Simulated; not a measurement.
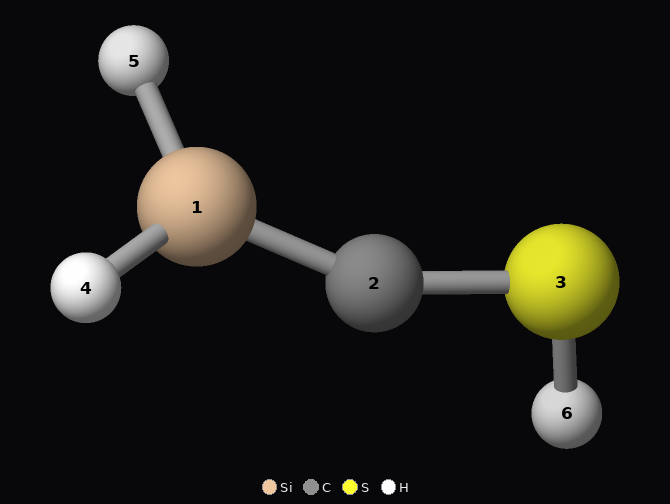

Numbered structure. The species is neutral and a spin doublet. Computed geometry: PBE0-D4/def2-TZVP optimisation. No frequency run is at hand to confirm it as a minimum.

> How are the neighbours of atom 1 arranged?

Si1 has 3 neighbours (C2 at 1.67, H4 at 1.48, H5 at 1.48 Å); the arrangement is trigonal planar.

> What is the geometry at S3?

S3 has 2 neighbours (C2 at 1.65, H6 at 1.35 Å); the arrangement is bent.

> Describe the coordination of atom 2.

C2 has 2 neighbours (Si1 at 1.67, S3 at 1.65 Å); the arrangement is bent.

Time and hardware: the PBE0-D4/def2-TZVP run behind this (6 atoms in its input) took 37 s on 2 threads of Arm Neoverse V1. The host was shared with other jobs. The program was a development build.
